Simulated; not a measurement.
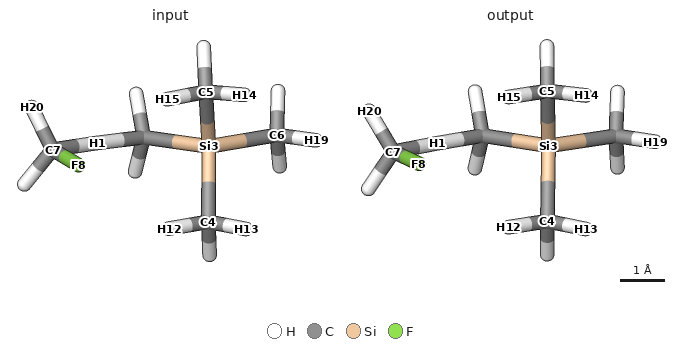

The structure of C₅H₁₄FSi (multiplicity 2) (coarse preliminary run) before (left) and after (right) a saddle-point search, at one scale.

Style: stick. Shown at a tilt.

The reaction that was planned forms H1–C7 and breaks H1–C2 (atoms numbered from 1 in input order).

Theory: UKS PBE0-D4/def2-SVP.

> Summarise the run.

An H atom moves most after the best rigid fit: 0.15 Å. Largest moves by element: H 0.15 Å, C 0.07 Å, F 0.04 Å, Si 0.02 Å. Near-neighbour distances that change, for instance: C–H 1.395 → 1.344 Å. The search converged after 9 steps with a largest force component of 0.017 eV/Å and a curvature of −15.20 eV/Å² along the mode that it followed.
